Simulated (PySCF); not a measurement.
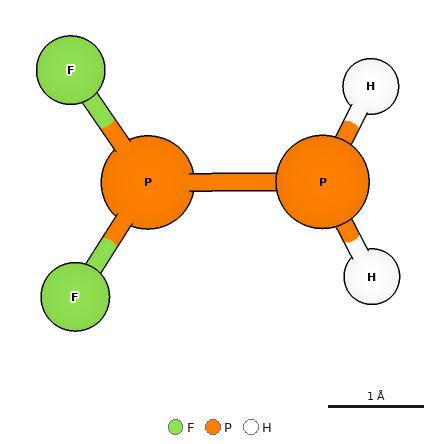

This is the input geometry for a relaxation of P2H2F2. Style: ball-and-stick. Shown face on.

The start comes from GFN2-xTB. Its atoms were then displaced at random by about 0.01 Å.

All numbers below come from PBE0-D3(BJ)/def2-SVP geometry optimisation, gas phase in PySCF 2.14.0, density-fitted response routines.

```xyz
6

F    -1.5006   -1.0156   -0.8601
P    -0.8182    0.4102   -0.4741
F    -1.7152    0.6216    0.8633
P     1.0086   -0.4201    0.4832
H     1.4492    0.8643    0.7046
H     1.6004   -0.4905   -0.7615
```

Predict the outcome.

H5 moves most after the best rigid fit: 0.058 Å. Largest moves by element: H 0.058 Å, F 0.054 Å, P 0.054 Å. Near-neighbour distances that change, for instance: P4–H5 1.376 → 1.432 Å, P2–P4 2.223 → 2.239 Å, F1–P2 1.627 → 1.614 Å, P2–F3 1.624 → 1.614 Å. Bond angles that change, for instance: F1–P2–F3 94.5° → 99.0°, F3–P2–P4 98.5° → 96.2°, P2–P4–H5 89.1° → 91.2°. The energy falls by 9.95 kJ/mol in 7 geometry steps.

History of the run:

```csv
step,"E − E(0), kJ/mol"
0,0.00
1,-9.16
2,-9.83
3,-9.89
4,-9.92
5,-9.94
6,-9.94
7,-9.95
```

Final geometry:

```xyz
6

F    -1.4806   -1.0206   -0.9104
P    -0.8714    0.4073   -0.4679
F    -1.7033    0.6236    0.8982
P     0.9725   -0.4131    0.5007
H     1.4884    0.9068    0.7058
H     1.6185   -0.5340   -0.7711
```

After the run, drawn alike:

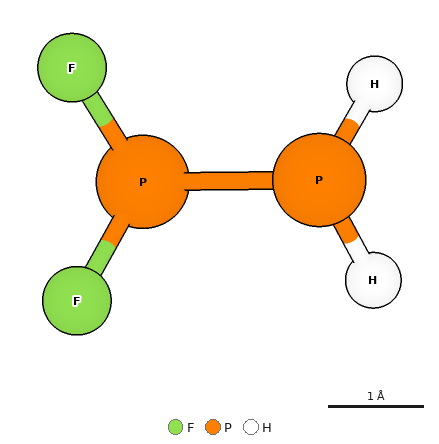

Cost: the PBE0-D3(BJ)/def2-SVP geometry optimisation behind this (6 atoms in its input) needed 6.3 s on one thread of AMD EPYC 9R45, with a peak memory of 0.32 GiB. The host was shared, so the time is rough.
